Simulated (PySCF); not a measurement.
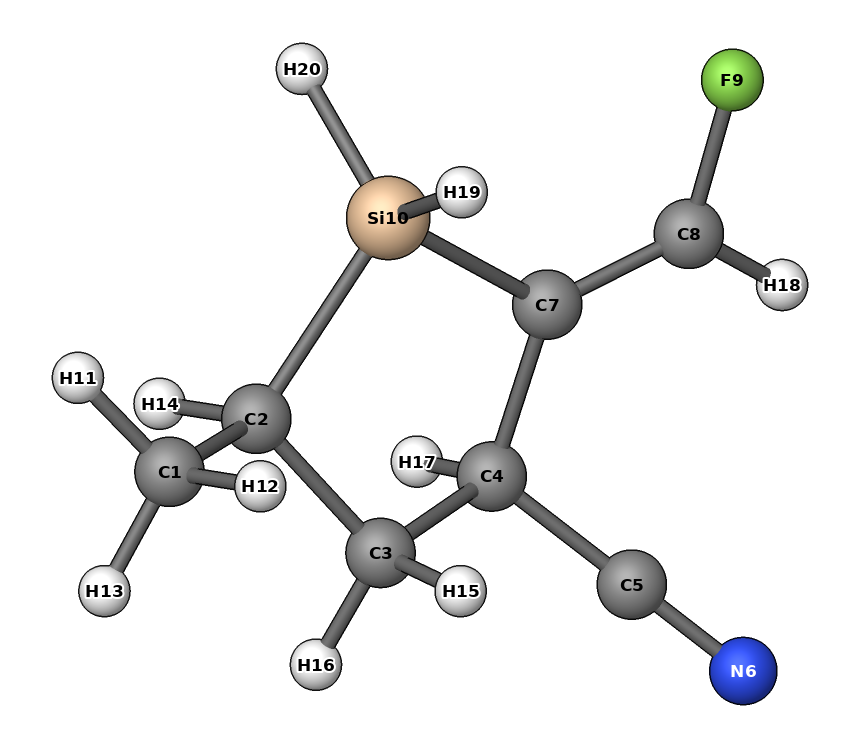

The questions are on isotropic NMR shieldings of the H atoms. Computed geometry: GFN2-xTB optimisation. No frequency run is at hand to confirm it as a minimum. Level of theory: GIAO PBE0/pcSseg-1 NMR shielding, non-relativistic, gas phase (PySCF 2.14.0).

**Which H atom is the most shielded (lowest chemical shift)?**

H12 (30.70 ppm).

**Which H atom is the least shielded (highest chemical shift)?**

H18 (24.09 ppm).

**How wide is the range of H shifts?**

6.61 ppm.

List the isotropic NMR shieldings of the H atoms.

```tsv
atom	σ (ppm)
H11	30.23
H12	30.70
H13	30.23
H14	30.40
H15	30.19
H16	29.34
H17	28.57
H18	24.09
H19	27.27
H20	27.04
```

The geometry is semi-empirical. Around Si such bond lengths and angles can be off by a tenth of an ångström or more and by several degrees, and values that hang on the shape move with them.

Cost: the PBE0/pcSseg-1 NMR shielding run behind this (20 atoms in its input) needed 59 s (wall time) on one thread of Arm Neoverse V2, with a peak memory of 1.1 GiB. The host was shared with other jobs.
